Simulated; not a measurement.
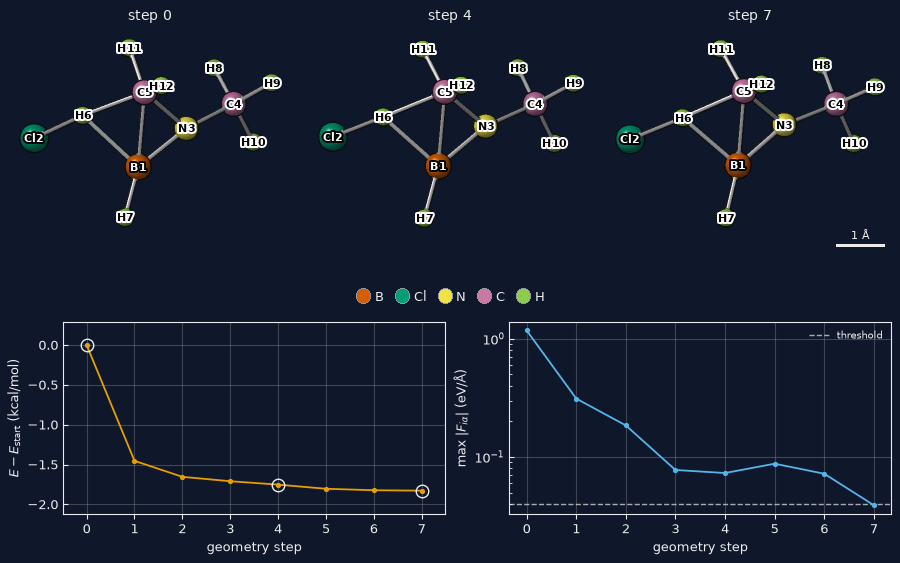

Frames of a constrained relaxation of C$_{2}$H$_{7}$BClN, marked on the history of the run. A ball-and-stick model, seen at a tilt.

The reaction that was planned forms Cl2–H6, B1–C5 and breaks B1–Cl2, C5–H6 (atoms numbered from 1 in input order).

The calculation used an electronic-structure code, RKS PBE0-D4/def2-SVP. (held fixed: the distance between atoms 2 (Cl) and 6 (H), the distance between atoms 1 (B) and 5 (C), the distance between atoms 1 (B) and 2 (Cl), the distance between atoms 5 (C) and 6 (H), counting from 1; force threshold 0.04 eV/Å; at most 150 steps)

> Describe the path.

H11 moves most after the best rigid fit: 0.18 Å. Largest moves by element: H 0.18 Å, Cl 0.15 Å, N 0.12 Å, B 0.06 Å, C 0.05 Å. Near-neighbour distances that change, for instance: B1–H6 1.612 → 1.570 Å, B1–H7 1.149 → 1.190 Å, N3–C5 1.458 → 1.445 Å, C4–H10 1.089 → 1.099 Å. Bond angles that change, for instance: B1–C5–H11 131.2° → 126.8°, C4–N3–C5 126.8° → 131.1°, N3–C5–H12 115.1° → 117.6°. The energy falls by 1.83 kcal/mol in 7 geometry steps. The largest force component left free by the constraints goes from 1.2 to 0.039 eV/Å. Cost: 7.5 s on 8 threads of Arm Neoverse V2, with other jobs on the host. From step 0 to 4: H11 moves most (0.14 Å), energy −1.75 kcal/mol. From step 4 to 7: Cl2 moves most (0.11 Å), energy −0.08 kcal/mol.

```tsv
step	E − E(0), kcal/mol	largest force component, eV/Å
0	0.00	1.1760
1	-1.45	0.3119
2	-1.65	0.1849
3	-1.71	0.0776
4	-1.75	0.0732
5	-1.80	0.0878
6	-1.82	0.0722
7	-1.83	0.0391
```
